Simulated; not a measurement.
**GeH+ (singlet): trial inputs and their diagnosis**

2 inputs are run for GeH+ (singlet) as typed; the log has to tell whether the result can be used and what must change.

The runs use an electronic-structure code, Gaussian basis; the settings change from run to run.

### 1 The system

The geometry is a PBE0/def2-TZVP stationary point (not a proven minimum) of the parent state, kept for this charge and spin. No spin-orbit coupling is included. The filled d shell of Ge counts as core when cores are frozen.

2 atoms, charge 1, spin multiplicity 1.

Atoms are counted from 1 here; the program's logs count them from 0.

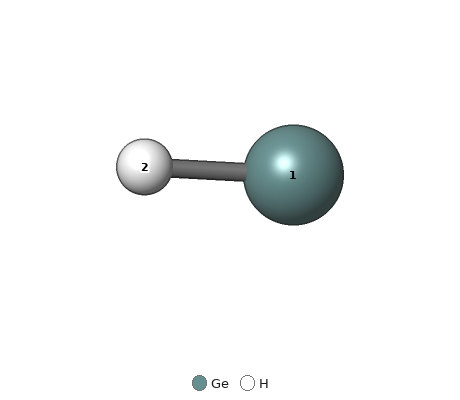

The geometry (germanium teal, hydrogen white); atoms are numbered from 1 in the order of the file.

### 2 Attempt 1

The input, in.yaml:

```yaml
crystal:
  periodic: [false, false, false]
  atoms:
    - {symbol: Ge, position_ang: [0.000000, 0.000000, 0.000000]}
    - {symbol: H, position_ang: [0.000000, 0.000000, 1.601240]}
basis:
  gaussian: {orbitals: pcseg-2}
total_charge: 1
correlation: {method: fic_mrcisd_q, electrons: outside_noble_gas, active_space: {window: {electrons: 2, orbitals: 2}}}
scf: {lower_state_search: off}
magnetization: {spin_polarized: true, initial_magnetization: 0}
```

Command:

```sh
dft run in.yaml --threads 1 --pin off --events-out ev --progress --plain --max-ram 2393MiB
```

Log:

```text
Error: invalid value for `correlation.active_space`: it starts from restricted Hartree–Fock orbitals; set hamiltonian.xc: hf without magnetization.spin_polarized
```

Run time: 0.03 s. Hardware: 1 thread of Intel Xeon 6975P-C, shared host.

What is wrong: The run was refused. An active space is asked on unrestricted orbitals. To mend it, drop spin_polarized: true.

### 3 Attempt 2

The input, in.yaml:

```yaml
crystal:
  periodic: [false, false, false]
  atoms:
    - {symbol: Ge, position_ang: [0.000000, 0.000000, 0.000000]}
    - {symbol: H, position_ang: [0.000000, 0.000000, 1.601240]}
basis:
  gaussian: {orbitals: STO-3G}
total_charge: 1
correlation: {active_space: {window: {electrons: 2, orbitals: 2}, states: [{multiplicity: 2, weights: []}]}}
accuracy: high
```

Same command.

Log:

```text
Error: set 0 has no weights, but each of its states needs one positive weight
```

It took 0.03 s on 1 thread of Intel Xeon 6975P-C, shared host.

What is wrong: The run was refused. The states' weights or spin are impossible. Fix: give positive weights and a multiplicity that fits.

### 4 Summary

```csv
attempt,level,ended,cause,time
1,"MRCISD+Q(2,2)/pcseg-2",refused,an active space is asked on unrestricted orbitals,0.03 s
2,"CASSCF(2,2)/STO-3G",refused,the states' weights or spin are impossible,0.03 s
```

2 refused.
